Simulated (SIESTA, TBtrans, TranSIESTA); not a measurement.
# Green-function transport: 1 layer of CaO(001) between Pb(100) leads, first of a series, part 4 of 5

Aim: the trend of the conductance over a series that starts from 1 layer of CaO(001) between Pb(100) leads. The current runs along the third cell vector; the first and last atoms are layers of the leads.

SIESTA 5.4.2, TranSIESTA 5.4.2 and TBtrans 5.4.2; PBE, numerical atomic orbitals (DZP), PseudoDojo norm-conserving files converted to PSML; Green functions with half-infinite leads (the session's first sound run).

So far, transmission at the Fermi level: step 4 (transmission at zero bias, 15 atoms, case layers 1) 0.492; step 6 (16 atoms, case layers 2) 0.0976. Also open channels of the lead: step 4 1.50.

### 8. T(E) at 0 V, 19 atoms, case layers 3

This step: PBE, numerical atomic orbitals (DZP), PseudoDojo norm-conserving files converted to PSML; open system by non-equilibrium Green functions (TBtrans 5.4.2).

The input, TBT.fdf:

```
TS.Voltage 0 eV
%block TBT.k
  14 0 0 0.0
  0 14 0 0.0
  0 0 1 0.0
%endblock TBT.k
%block TBT.Contour.line
  from -1.02 eV to 1.02 eV
  delta 0.04 eV
  method mid-rule
%endblock TBT.Contour.line
TBT.T.Bulk true
TBT.DOS.Gf true
TBT.T.Eig 0
TBT.Elecs.Eta 0.0001 eV
%include DEV.fdf
```

On the command line:

```bash
$ OMP_NUM_THREADS=1 mpirun -n 4 tbtrans TBT.fdf > s2.tbt0.out
```

The log of the run:

```text
[set-up: chosen lines alone; mixer, timer, moment and ruler lines and repeats of a warning are left out throughout]
                           *  WELCOME TO TBtrans  *
reinit: Reading from file TBT.fdf
reinit: System Label: DEV
tbt: Number of transport k-points = 100
tbt: Electronic temperature (reference)             =  300.0000 K
tbt: No applied bias
tbt:           >> Electrodes <<
tbt: >> Left
tbt:   Chemical shift                               =    0.000000 eV
tbt:   Electronic temperature                       =  300.000000 K
[...]
tbt:   Chemical shift                               =    0.000000 eV
tbt:   Electronic temperature                       =  300.000000 K
tbt:   Electrode self-energy imaginary Eta          =  0.1000E-03 eV
ts:              >> TBtrans contour <<
 Left principal cell is perfect!
 Right principal cell is perfect!
Region (11): [A]-device
  [ 5 -- 15 ]
  [ 1 -- 4 ]
  [ 16 -- 19 ]
  [ 12 -- 15 ]
Region (3): [TRI] device region
tbt: [memory] sum of electrode and sparse: 6.413 MB
tbt: Estimated file size of DEV.TBT.nc: 5.902 MB
[...]
Currents (ensure entire Fermi function window):
Left -> Right, V [V] / I [A]:  0.00000     V /  0.00000     A
Left -> Right, V [V] / P [W]:  0.00000     V /  0.00000     W
```

It took 42 s on 4 MPI ranks of Intel Xeon at 2.60GHz (Ice Lake), shared host; peak memory 0.21 GiB.

One spin. The transmission by energy, zero at the Fermi level:

| energy (eV) | transmission |
| --- | --- |
| -1.000 | 0.0270 |
| -0.880 | 0.0271 |
| -0.760 | 0.0246 |
| -0.640 | 0.0216 |
| -0.520 | 0.0232 |
| -0.400 | 0.0274 |
| -0.280 | 0.0273 |
| -0.160 | 0.0458 |
| -0.040 | 0.0257 |
| 0.000 | 0.0244 |
| 0.040 | 0.0228 |
| 0.160 | 0.0191 |
| 0.240 | 0.0459 |
| 0.280 | 0.0175 |
| 0.400 | 0.0174 |
| 0.520 | 0.0176 |
| 0.560 | 0.0204 |
| 0.640 | 0.0173 |
| 0.760 | 0.0174 |
| 0.800 | 0.0529 |
| 0.880 | 0.0182 |
| 1.000 | 0.0200 |

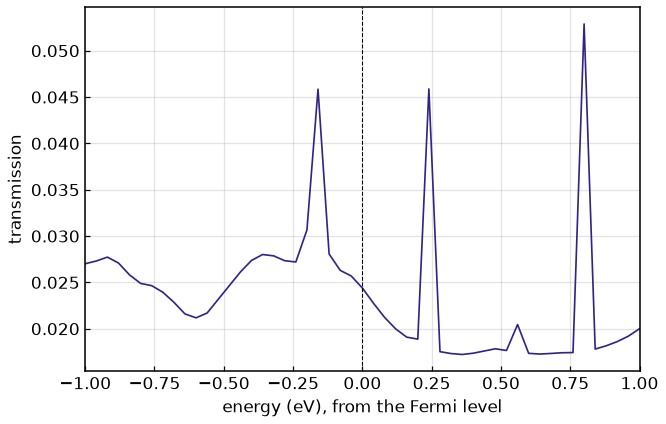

Transmission against energy.

The conductance is 0.0243 G0, 0.049 times that of the case layers 1. The thermopower is positive, since T(E) falls through the Fermi level. Per area that is a resistance of 0.0673 Ω µm².

### 9. The junction at zero bias, 20 atoms, case layers 4

This step: PBE, numerical atomic orbitals (DZP), PseudoDojo norm-conserving files converted to PSML; open system by non-equilibrium Green functions (TranSIESTA 5.4.2).

System of this step: 4 layers of CaO(001) between Pb(100) leads. The cell holds 20 atoms: 12 Pb, 4 O and 4 Ca. Cell: a = 3.557 Å, b = 3.557 Å, c = 39.915 Å, α = 90.0°, β = 90.0°, γ = 90.0°. Regions: left electrode layer, 4 atoms (4 Pb); scattering region, 12 atoms (4 Pb, 4 O and 4 Ca); right electrode layer, 4 atoms (4 Pb). The structure's axis is c.

Changed here: layers 4.

The input, DEV.fdf:

```
SystemLabel DEV
NumberOfAtoms 20
NumberOfSpecies 3
%block ChemicalSpeciesLabel
  1 82 Pb
  2 8 O
  3 20 Ca
%endblock ChemicalSpeciesLabel
LatticeConstant 1.0 Ang
%block LatticeVectors
  3.556747 0.000000 0.000000
  0.000000 3.556747 0.000000
  0.000000 0.000000 39.915000
%endblock LatticeVectors
AtomicCoordinatesFormat Ang
%block AtomicCoordinatesAndAtomicSpecies
  0.000000 0.000000 1.257500 1
  1.778374 1.778374 3.772500 1
  0.000000 0.000000 6.287500 1
  1.778374 1.778374 8.802500 1
  0.000000 0.000000 11.317500 1
  1.778374 1.778374 13.832500 1
  1.778374 1.778374 16.432500 2
  0.000000 0.000000 16.432500 3
  0.000000 0.000000 18.782500 2
  1.778374 1.778374 18.782500 3
  1.778374 1.778374 21.132500 2
  0.000000 0.000000 21.132500 3
  0.000000 0.000000 23.482500 2
  1.778374 1.778374 23.482500 3
  0.000000 0.000000 26.082500 1
  1.778374 1.778374 28.597500 1
  0.000000 0.000000 31.112500 1
  1.778374 1.778374 33.627500 1
  0.000000 0.000000 36.142500 1
  1.778374 1.778374 38.657500 1
%endblock AtomicCoordinatesAndAtomicSpecies
XC.Functional GGA
XC.Authors PBE
PAO.BasisSize DZP
PAO.EnergyShift 0.01 Ry
PAO.SplitNorm 0.15
Mesh.Cutoff 300 Ry
ElectronicTemperature 300 K
Spin non-polarized
MaxSCFIterations 200
SCF.MustConverge true
SCF.DM.Tolerance 0.002
SCF.H.Tolerance 0.03 eV
TS.SCF.DM.Tolerance 0.0001
TS.SCF.H.Tolerance 2.205e-04 Ry
SCF.Mixer.Method Pulay
SCF.Mixer.Weight 0.05
SCF.Mixer.History 10
WriteMullikenPop 1
%block kgrid.MonkhorstPack
  8 0 0 0.0
  0 8 0 0.0
  0 0 2 0.0
%endblock kgrid.MonkhorstPack
%block TS.Elecs
  Left
  Right
%endblock TS.Elecs
%block TS.Elec.Left
  HS ELEC.TSHS
  DM-init bulk
  chemical-potential Left
  semi-inf-direction -A3
  electrode-position 1
  bulk true
  Eta 0.0001 eV
  Out-of-core true
  tbt.Out-of-core false
%endblock TS.Elec.Left
%block TS.Elec.Right
  HS ELEC.TSHS
  DM-init bulk
  chemical-potential Right
  semi-inf-direction +A3
  electrode-position end -1
  bulk true
  Eta 0.0001 eV
  Out-of-core true
  tbt.Out-of-core false
%endblock TS.Elec.Right
%block TS.ChemPots
  Left
  Right
%endblock TS.ChemPots
%block TS.ChemPot.Left
  mu V/2
  contour.eq
    begin
      C-Left
      T-Left
    end
%endblock TS.ChemPot.Left
%block TS.Contour.C-Left
  part circle
  from -70.0 eV + V/2 to -10 kT + V/2
  points 40
  method g-legendre
%endblock TS.Contour.C-Left
%block TS.Contour.T-Left
  part tail
  from prev to inf
  points 10
  method g-fermi
%endblock TS.Contour.T-Left
%block TS.ChemPot.Right
  mu -V/2
  contour.eq
    begin
      C-Right
      T-Right
    end
%endblock TS.ChemPot.Right
%block TS.Contour.C-Right
  part circle
  from -70.0 eV - V/2 to -10 kT - V/2
  points 40
  method g-legendre
%endblock TS.Contour.C-Right
%block TS.Contour.T-Right
  part tail
  from prev to inf
  points 10
  method g-fermi
%endblock TS.Contour.T-Right
TS.Elecs.Neglect.Principal true
TS.Contours.Eq.Pole 2.5 eV
%block TS.Contours.nEq
  neq
%endblock TS.Contours.nEq
%block TS.Contour.nEq.neq
  part line
  from -|V|/2 - 5 kT to |V|/2 + 5 kT
  delta 0.02 eV
  method mid-rule
%endblock TS.Contour.nEq.neq
Diag.ParallelOverK true
SaveElectrostaticPotential true
DM.UseSaveDM true
SolutionMethod transiesta
TS.Voltage 0 eV
TS.SCF.dQ.Converge false
TS.Contours.nEq.Eta 0.005 eV
```

On the command line:

```bash
$ OMP_NUM_THREADS=1 mpirun -n 4 siesta DEV.fdf > s3.scf0.out
```

The log of the run:

```text
[...]
initatomlists: Number of atoms, orbitals, and projectors:     20   304   340
siesta: k-grid: Number of k-points = 77
ts: Voltage                                         =    0.0000 Volts
Attempting to read DM, EDM from TSDE file... Failed...
Attempting to read DM from file... Failed...
InitMesh: MESH = 40 x 40 x 432 = 691200
[...]
iscf     Eharris(eV)        E_KS(eV)     FreeEng(eV)     dDmax    Ef(eV) dHmax(eV)
[...]
ts-scf:   43   -33344.524229   -33344.520264   -33344.520264  0.000098 -3.488524  0.012254
[...]
ts-scf:   45   -33344.524177   -33344.523590   -33344.523590  0.000042 -3.488524  0.003246
ts-q:   119.246    55.251     0.755    55.251     0.755  0.670E-02
ts-scf:   46   -33344.526148   -33344.524869   -33344.524869  0.000055 -3.488524  0.002510
[...]
SCF Convergence by DM+H criterion
max |DM_out - DM_in|         :     0.0000545415
max |H_out - H_in|      (eV) :     0.0025103348
     Q(TS) - Q(dev)          :     0.0066973627
SCF cycle converged after 46 iterations
Total charge                  [Q]  :    232.00670
Excess charge                [dQ]  :  6.69736E-03
siesta:         Total =  -28989.898690
siesta:         Fermi =      -3.488524
Job completed
```

Run time: 4.8 min. Hardware: 4 MPI ranks; peak memory 1.2 GiB.

The potential energy less E_F, planar mean oscillates, so the rows of the table below give means over windows of 2.49 Å about each position, cut where the curve ends. Its first 14 maxima inside the range that stand out by 2 % of the span (Å: eV): 2.5: 0.158, 5.1: 0.155, 7.6: 0.213, 10.0: 0.130, 12.7: 0.0940, 15.2: -0.322, 17.6: -1.54, 20.0: -1.55, 22.3: -1.53, 24.8: -0.323, 27.3: 0.164, 29.8: 0.205, 32.3: 0.212, 34.9: 0.165. Its first 14 minima: 1.3: -11.2, 3.7: -11.1, 6.3: -11.2, 8.8: -11.1, 11.4: -11.1, 13.9: -11.0, 16.4: -19.4, 18.8: -19.9, 21.2: -19.9, 23.5: -19.8, 26.1: -10.9, 28.6: -11.1, 31.1: -11.1, 33.5: -11.0.

Electrostatic, planar mean. Potential energy less E_F, planar mean against z; means over each step:

| z (Å) | potential energy less E_F, planar mean (eV) |
| --- | --- |
| 1.25 | -5.22 |
| 3.74 | -5.20 |
| 6.23 | -5.17 |
| 8.71 | -5.15 |
| 11.21 | -5.15 |
| 13.70 | -5.25 |
| 16.19 | -7.55 |
| 18.68 | -7.94 |
| 21.17 | -7.93 |
| 23.66 | -7.59 |
| 26.15 | -5.27 |
| 28.64 | -5.16 |
| 31.13 | -5.15 |
| 33.62 | -5.17 |
| 36.10 | -5.21 |
| 38.59 | -5.26 |

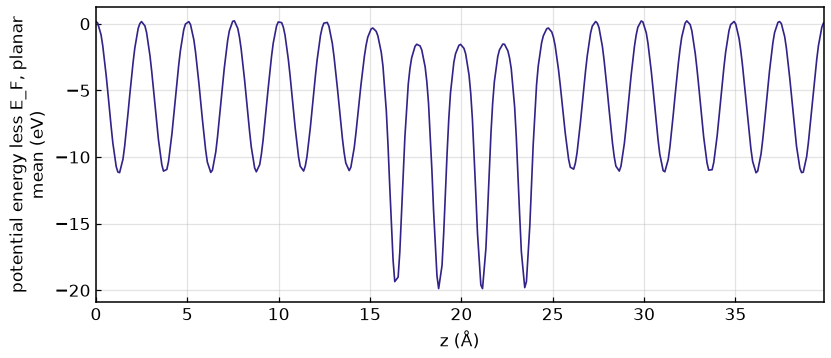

Potential energy less E_F, planar mean against z.

The open region is not held to a fixed charge; it ends 0.0067 electron over neutrality, which is small. The largest force on an atom between the electrode layers and over 3 Å from them is 1.1 eV/Å, so this geometry lies well off its minimum at this level.

### 10. T(E) at 0 V, 20 atoms, case layers 4

This step: PBE, numerical atomic orbitals (DZP), PseudoDojo norm-conserving files converted to PSML; open system by non-equilibrium Green functions (TBtrans 5.4.2).

TBT.fdf is that of step 8.

On the command line:

```bash
$ OMP_NUM_THREADS=1 mpirun -n 4 tbtrans TBT.fdf > s3.tbt0.out
```

The log of the run:

```text
[set-up: chosen lines alone; mixer, timer, moment and ruler lines and repeats of a warning are left out throughout]
                           *  WELCOME TO TBtrans  *
reinit: Reading from file TBT.fdf
reinit: System Label: DEV
tbt: Number of transport k-points = 100
tbt: Electronic temperature (reference)             =  300.0000 K
tbt: No applied bias
tbt:           >> Electrodes <<
tbt: >> Left
tbt:   Chemical shift                               =    0.000000 eV
tbt:   Electronic temperature                       =  300.000000 K
[...]
tbt:   Chemical shift                               =    0.000000 eV
tbt:   Electronic temperature                       =  300.000000 K
tbt:   Electrode self-energy imaginary Eta          =  0.1000E-03 eV
ts:              >> TBtrans contour <<
 Left principal cell is perfect!
 Right principal cell is perfect!
Region (12): [A]-device
  [ 5 -- 16 ]
  [ 1 -- 4 ]
  [ 17 -- 20 ]
  [ 12 -- 16 ]
Region (3): [TRI] device region
tbt: [memory] sum of electrode and sparse: 6.385 MB
tbt: Estimated file size of DEV.TBT.nc: 5.980 MB
[...]
Currents (ensure entire Fermi function window):
Left -> Right, V [V] / I [A]:  0.00000     V /  0.00000     A
Left -> Right, V [V] / P [W]:  0.00000     V /  0.00000     W
```

The job ended after 43 s (4 MPI ranks; peak memory 0.21 GiB).

One spin. Transmission against energy, zero at the Fermi level:

| energy (eV) | transmission |
| --- | --- |
| -1.000 | 0.00398 |
| -0.800 | 0.00403 |
| -0.600 | 0.00397 |
| -0.400 | 0.00498 |
| -0.200 | 0.00527 |
| -0.160 | 0.00679 |
| 0.000 | 0.00513 |
| 0.200 | 0.00471 |
| 0.240 | 0.0103 |
| 0.400 | 0.00480 |
| 0.600 | 0.00579 |
| 0.800 | 0.00752 |
| 1.000 | 0.00934 |

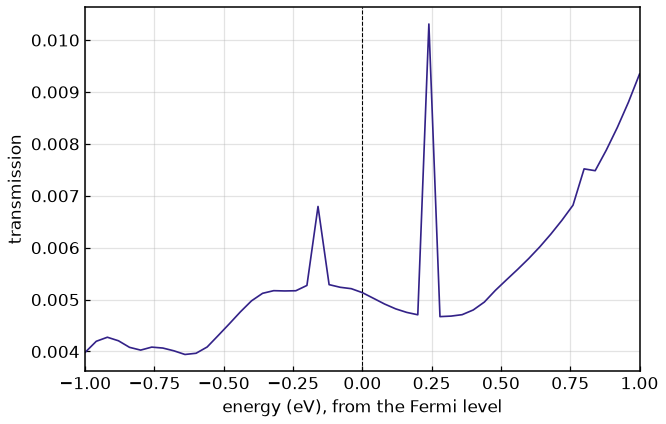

Transmission against energy.

The conductance is 0.00512 G0, 0.010 times that of the case layers 1. The thermopower is positive, since T(E) falls through the Fermi level. Per area that is a resistance of 0.319 Ω µm².

### 11. The junction at zero bias, 23 atoms, case layers 5

This step: PBE, numerical atomic orbitals (DZP), PseudoDojo norm-conserving files converted to PSML; open system by non-equilibrium Green functions (TranSIESTA 5.4.2).

System of this step: 5 layers of CaO(001) between Pb(100) leads. The cell holds 23 atoms: 13 Pb, 5 O and 5 Ca. Cell: a = 3.557 Å, b = 3.557 Å, c = 44.780 Å, α = 90.0°, β = 90.0°, γ = 90.0°. Regions: left electrode layer, 4 atoms (4 Pb); scattering region, 15 atoms (5 Pb, 5 O and 5 Ca); right electrode layer, 4 atoms (4 Pb). The structure's axis is c.

Changed here: layers 5.

Changes to DEV.fdf since step 9:

```diff
@@ -1,3 +1,3 @@
 SystemLabel DEV
-NumberOfAtoms 20
+NumberOfAtoms 23
 NumberOfSpecies 3
@@ -12,3 +12,3 @@
   0.000000 3.556747 0.000000
-  0.000000 0.000000 39.915000
+  0.000000 0.000000 44.780000
 %endblock LatticeVectors
@@ -30,8 +30,11 @@
   1.778374 1.778374 23.482500 3
-  0.000000 0.000000 26.082500 1
-  1.778374 1.778374 28.597500 1
-  0.000000 0.000000 31.112500 1
-  1.778374 1.778374 33.627500 1
-  0.000000 0.000000 36.142500 1
-  1.778374 1.778374 38.657500 1
+  1.778374 1.778374 25.832500 2
+  0.000000 0.000000 25.832500 3
+  1.778374 1.778374 28.432500 1
+  0.000000 0.000000 30.947500 1
+  1.778374 1.778374 33.462500 1
+  0.000000 0.000000 35.977500 1
+  1.778374 1.778374 38.492500 1
+  0.000000 0.000000 41.007500 1
+  1.778374 1.778374 43.522500 1
 %endblock AtomicCoordinatesAndAtomicSpecies
```

On the command line:

```bash
$ OMP_NUM_THREADS=1 mpirun -n 4 siesta DEV.fdf > s4.scf0.out
```

The log of the run:

```text
[...]
initatomlists: Number of atoms, orbitals, and projectors:     23   344   389
siesta: k-grid: Number of k-points = 77
ts: Voltage                                         =    0.0000 Volts
Attempting to read DM, EDM from TSDE file... Failed...
Attempting to read DM from file... Failed...
InitMesh: MESH = 40 x 40 x 480 = 768000
[...]
iscf     Eharris(eV)        E_KS(eV)     FreeEng(eV)     dDmax    Ef(eV) dHmax(eV)
[...]
ts-scf:   30   -36763.366079   -36763.366359   -36763.366359  0.000055 -3.534581  0.004565
[...]
ts-scf:   32   -36763.361554   -36763.364537   -36763.364537  0.000066 -3.534581  0.005912
ts-q:   149.270    55.251     0.754    55.251     0.729  0.325E-02
ts-scf:   33   -36763.367911   -36763.366230   -36763.366230  0.000040 -3.534581  0.002792
[...]
SCF Convergence by DM+H criterion
max |DM_out - DM_in|         :     0.0000404175
max |H_out - H_in|      (eV) :     0.0027923559
     Q(TS) - Q(dev)          :     0.0032545318
SCF cycle converged after 33 iterations
Total charge                  [Q]  :    262.00325
Excess charge                [dQ]  :  3.25453E-03
siesta:         Total =  -32408.740051
siesta:         Fermi =      -3.534581
Job completed
```

Wall time 4.6 min (4 MPI ranks); peak memory 1.3 GiB.

The potential energy less E_F, planar mean oscillates, so the rows of the table below give means over windows of 2.52 Å about each position, cut where the curve ends. Its first 14 maxima inside the range that stand out by 2 % of the span (Å: eV): 2.5: 0.206, 5.0: 0.218, 7.5: 0.157, 10.0: 0.140, 12.6: 0.167, 15.1: -0.335, 17.6: -1.52, 19.9: -1.61, 22.3: -1.54, 24.6: -1.52, 27.1: -0.344, 29.8: 0.103, 32.3: 0.125, 34.7: 0.203. Its first 14 minima: 1.2: -11.1, 3.7: -11.1, 6.3: -11.1, 8.9: -11.0, 11.4: -11.0, 13.9: -11.0, 16.4: -19.8, 18.8: -19.6, 21.2: -19.8, 23.5: -19.9, 25.8: -19.8, 28.4: -10.9, 31.0: -11.1, 33.5: -11.1.

Electrostatic, planar mean. Potential energy less E_F, planar mean against z; means over each step:

| z (Å) | potential energy less E_F, planar mean (eV) |
| --- | --- |
| 1.26 | -5.11 |
| 3.78 | -5.10 |
| 6.30 | -5.09 |
| 8.82 | -5.08 |
| 11.34 | -5.09 |
| 13.86 | -5.23 |
| 16.38 | -7.56 |
| 18.90 | -7.87 |
| 21.42 | -7.94 |
| 23.94 | -8.03 |
| 26.46 | -7.35 |
| 28.98 | -5.10 |
| 31.50 | -5.10 |
| 34.02 | -5.12 |
| 36.54 | -5.09 |
| 39.06 | -5.12 |
| 41.58 | -5.12 |
| 44.10 | -6.55 |

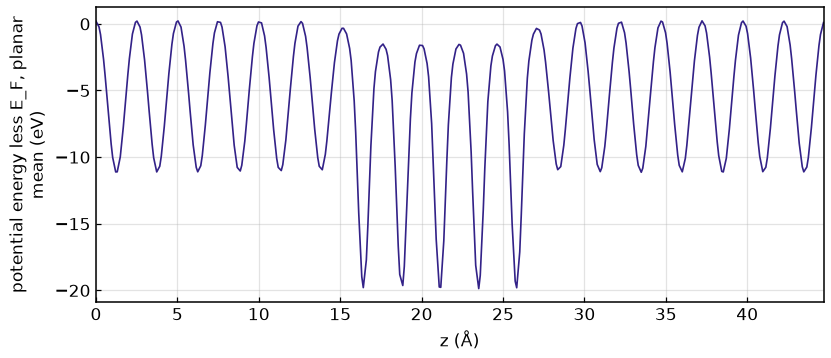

Potential energy less E_F, planar mean against z.

The open region is not held to a fixed charge; it ends 0.0032 electron over neutrality, which is small. The largest force on an atom between the electrode layers and over 3 Å from them is 1.1 eV/Å, so this geometry lies well off its minimum at this level.

### 12. Transmission at zero bias, 23 atoms, case layers 5

This step: PBE, numerical atomic orbitals (DZP), PseudoDojo norm-conserving files converted to PSML; open system by non-equilibrium Green functions (TBtrans 5.4.2).

TBT.fdf is that of step 10.

On the command line:

```bash
$ OMP_NUM_THREADS=1 mpirun -n 4 tbtrans TBT.fdf > s4.tbt0.out
```

The log of the run:

```text
[set-up: chosen lines alone; mixer, timer, moment and ruler lines and repeats of a warning are left out throughout]
                           *  WELCOME TO TBtrans  *
reinit: Reading from file TBT.fdf
reinit: System Label: DEV
tbt: Number of transport k-points = 100
tbt: Electronic temperature (reference)             =  300.0000 K
tbt: No applied bias
tbt:           >> Electrodes <<
tbt: >> Left
tbt:   Chemical shift                               =    0.000000 eV
tbt:   Electronic temperature                       =  300.000000 K
[...]
tbt:   Chemical shift                               =    0.000000 eV
tbt:   Electronic temperature                       =  300.000000 K
tbt:   Electrode self-energy imaginary Eta          =  0.1000E-03 eV
ts:              >> TBtrans contour <<
 Left principal cell is perfect!
 Right principal cell is perfect!
Region (15): [A]-device
  [ 5 -- 19 ]
  [ 1 -- 4 ]
  [ 20 -- 23 ]
  [ 16 -- 19 ]
Region (4): [TRI] device region
tbt: [memory] sum of electrode and sparse: 6.975 MB
tbt: Estimated file size of DEV.TBT.nc: 6.759 MB
[...]
Currents (ensure entire Fermi function window):
Left -> Right, V [V] / I [A]:  0.00000     V /  0.00000     A
Left -> Right, V [V] / P [W]:  0.00000     V /  0.00000     W
```

Wall time 44 s (4 MPI ranks); peak memory 0.21 GiB.

One spin. The transmission by energy, zero at the Fermi level:

| energy (eV) | transmission |
| --- | --- |
| -1.000 | 7.8e-4 |
| -0.880 | 8.3e-4 |
| -0.760 | 8.3e-4 |
| -0.640 | 8.6e-4 |
| -0.520 | 9.5e-4 |
| -0.400 | 0.00110 |
| -0.280 | 0.00119 |
| -0.160 | 0.00149 |
| -0.040 | 0.00135 |
| 0.000 | 0.00137 |
| 0.040 | 0.00139 |
| 0.160 | 0.00146 |
| 0.240 | 0.00231 |
| 0.280 | 0.00161 |
| 0.400 | 0.00184 |
| 0.520 | 0.00229 |
| 0.640 | 0.00291 |
| 0.760 | 0.00382 |
| 0.880 | 0.00523 |
| 1.000 | 0.00754 |

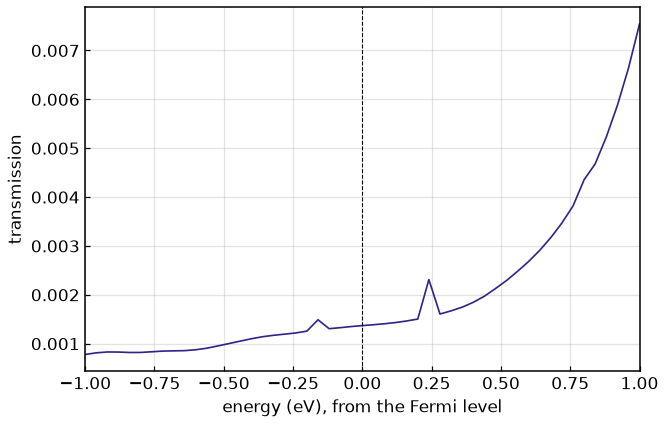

Transmission, plotted against energy.

The conductance is 0.00137 G0, 0.0028 times that of the case layers 1. The thermopower is negative, since T(E) rises through the Fermi level. By hand: Mott's formula S = −(π²k²T/3e) d ln T/dE has the factor 7.33 µV/K × eV at 300 K; T(−0.05 eV) = 0.001344 and T(+0.05 eV) = 0.001391 give a slope of 0.349 per eV and S ≈ -2.55 µV/K, against -2.50 from the full integral. Per area that is a resistance of 1.19 Ω µm².

(Part 4 of 5 ends here.)

[Logs are printed without paths, hosts, clocks, repeated set-up lines and the standing remarks that a program may print on its own settings, such as how far it seeks lower states.]

[Hosts, paths, dates, database ids (printed as entryN), source tags and the programs' standing remarks are cut or masked in the printed files.]

[The hand estimate by Mott's formula is printed only where it lies within 25 % of the full integral.]
